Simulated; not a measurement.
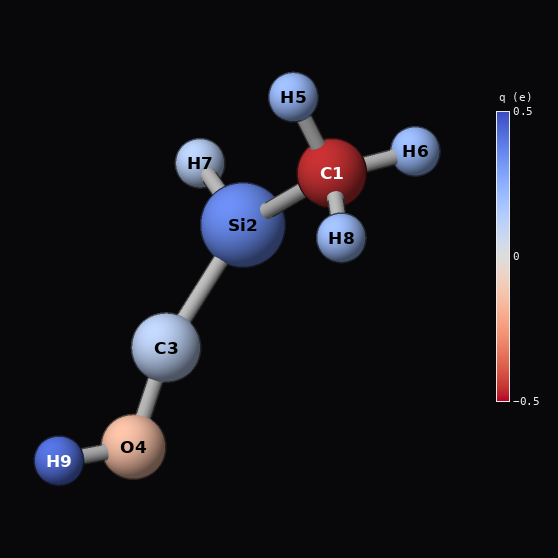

Atoms are coloured by their Mulliken charges. State: charge +1, singlet. The geometry was computed by an optimisation with PBE0-D4/def2-TZVP. No frequency run is at hand to confirm it as a minimum. Level of theory: RKS PBE0-D4/def2-TZVP.

Q: Which atom carries the highest charge (most positive or least negative)?

A: H9 (0.41 e).

Q: And the lowest?

A: C1 (−0.46 e).

Give the Mulliken charges atom by atom.

| atom | value (e) |
| --- | --- |
| C1 | −0.46 |
| Si2 | 0.35 |
| C3 | 0.11 |
| O4 | −0.14 |
| H5 | 0.21 |
| H6 | 0.21 |
| H7 | 0.12 |
| H8 | 0.19 |
| H9 | 0.41 |

Mulliken values depend strongly on the basis set and can even reverse the polarity of a bond.

Timing: the PBE0-D4/def2-TZVP run behind this (9 atoms in its input) took 49 s of wall time on 2 threads of Arm Neoverse V1. The host was shared with other jobs. The program was a development build.
